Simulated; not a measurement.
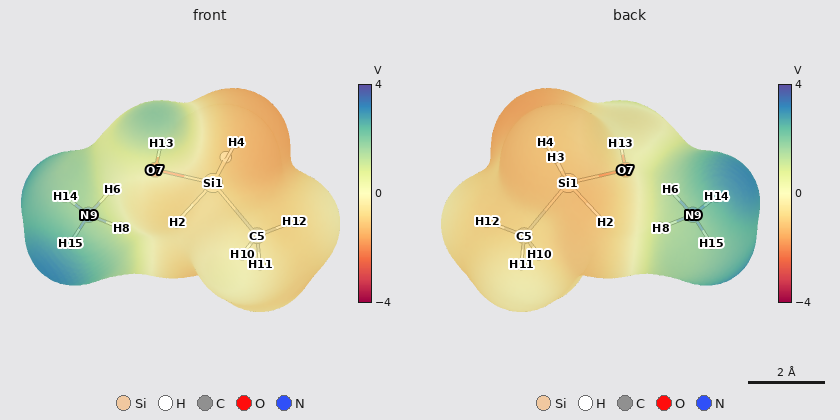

*CH₇OSi···NH₄. The molecular electrostatic potential painted on the density surface at 0.002 e/bohr³, seen from the front and from behind; the colour scale runs from red (negative) to blue (positive).*

A transition-state structure; geometry: PBE0-D4/def2-TZVP.

Theory: RKS PBE0-D4/def2-TZVPP.

```csv
atom,x (Å),y (Å),z (Å)
Si,0.1616,0.0335,-1.0787
H,0.4600,-0.9410,0.2070
H,0.0147,-1.1766,-1.9584
H,-0.4100,1.0527,-2.0999
C,1.9096,0.7441,-0.9910
H,-1.4587,-0.0819,1.1233
O,-1.1869,0.5929,-0.0217
H,-0.3610,-1.2012,1.4288
N,-1.2362,-0.8731,1.9273
H,1.9266,1.5541,-0.2533
H,2.6398,-0.0046,-0.6746
H,2.2095,1.1723,-1.9509
H,-1.7224,1.2361,-0.4958
H,-1.9245,-1.6130,1.9961
H,-1.0221,-0.4942,2.8418
```

**Describe the electrostatic potential map.**

The most negative region (about −1.6 V) lies over H4, the most positive (about +3.2 V) over H14 and H15.

Run time: the PBE0-D4/def2-TZVPP run behind this (15 atoms in its input) took 1.9 s of wall time on 8 threads of Arm Neoverse V1. The host was shared, so the time is rough. The program was a development build.
